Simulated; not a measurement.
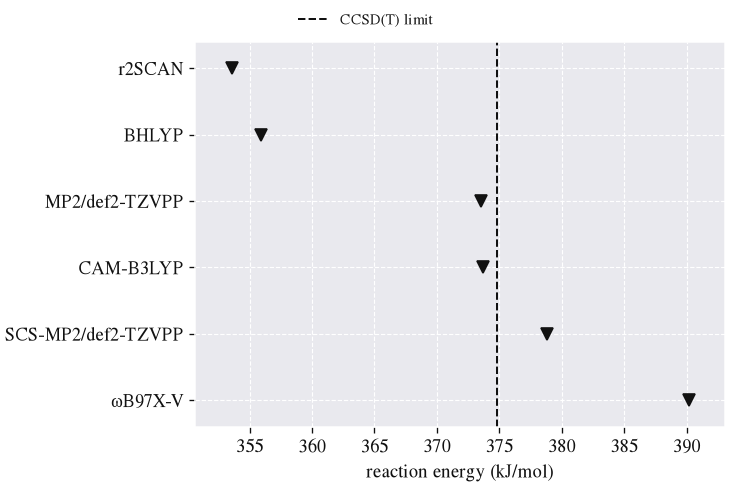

Electronic reaction energy of CH₅GaOSe (C[O][GaH][SeH]) → CH₂ ([CH2]) [triplet] + GaH₃SeO ([OH][GaH][SeH]) (SMILES in brackets) at several levels (functionals in def2-TZVPP unless a basis is named), isolated molecules at PBE0-D4 triple-zeta geometries, minima by their frequencies, no zero-point or thermal terms. The line is frozen-core CCSD(T) at the basis limit (MP2 extrapolated from triple and quadruple zeta, plus CCSD(T) less MP2 in a smaller set). No dispersion term is added to r2SCAN, BHLYP and CAM-B3LYP. The distance of MP2/def2-TZVPP and SCS-MP2/def2-TZVPP to the limit includes basis error. The limit lies 8.7 kJ/mol from CCSD(T)/def2-TZVPP, so the line itself is uncertain by a part of that.

Q: What do zero-point energy and temperature add?

A: Zero-point change −28.1 kJ/mol; at 298.15 K and 1 bar the CCSD(T) limit plus thermal terms gives an enthalpy of reaction of 352.2 and a free energy of 306.6 kJ/mol (harmonic PBE0-D4 modes, ideal gas).

Q: Which level comes closest to the line (CCSD(T) limit), and which misses most?

A: Closest CAM-B3LYP (373.7 kJ/mol), against 374.8 kJ/mol; farthest r2SCAN (353.6 kJ/mol).

Note: no scalar relativity up to krypton; outer-core shells are correlated without core-valence functions, which makes the correlated values less sure; one conformer of each flexible molecule; other spin states of the triplet species weren't compared here.
